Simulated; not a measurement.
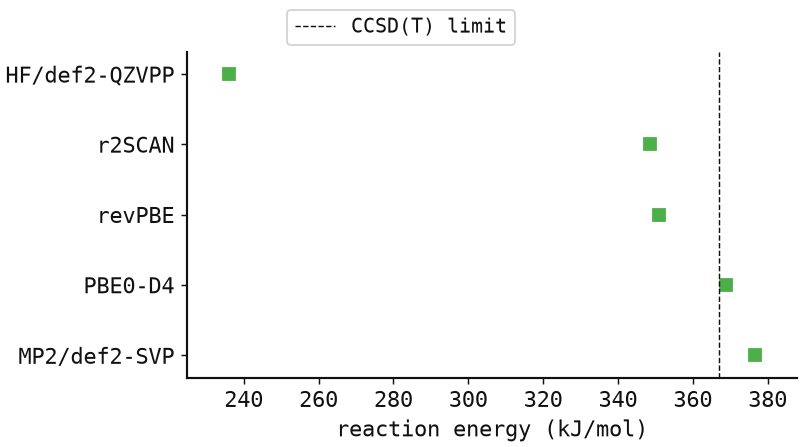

Electronic reaction energy of CH₅NOZn (C[O][Zn][NH2]) → CH₂ ([CH2]) [triplet] + ZnNH₃O ([NH2][Zn][OH]) (SMILES in brackets) at several levels (functionals in def2-TZVPP unless a basis is named), isolated molecules at PBE0-D4 triple-zeta geometries, minima by their frequencies, no zero-point or thermal terms. The line is frozen-core CCSD(T) at the basis limit (MP2 extrapolated from triple and quadruple zeta, plus CCSD(T) less MP2 in a smaller set). Choice of cores on heavy atoms: Zn/Cu 3s3p. No dispersion term is added to r2SCAN and revPBE. The distance of MP2/def2-SVP to the limit includes basis error. The limit lies 7.8 kJ/mol from CCSD(T)/def2-TZVPP, so the line itself is uncertain by a part of that.

Which level comes closest to the line (CCSD(T) limit), and which misses most?

Closest PBE0-D4 (368.8 kJ/mol), against 366.9 kJ/mol; farthest HF/def2-QZVPP (236.1 kJ/mol).

What do zero-point energy and temperature add?

Zero-point change −29.0 kJ/mol; at 298.15 K and 1 bar the CCSD(T) limit plus thermal terms gives an enthalpy of reaction of 343.8 and a free energy of 299.4 kJ/mol (harmonic PBE0-D4 modes, ideal gas).

Caveats: no scalar relativity up to krypton; one conformer of each flexible molecule; other spin states of the triplet species weren't compared here.
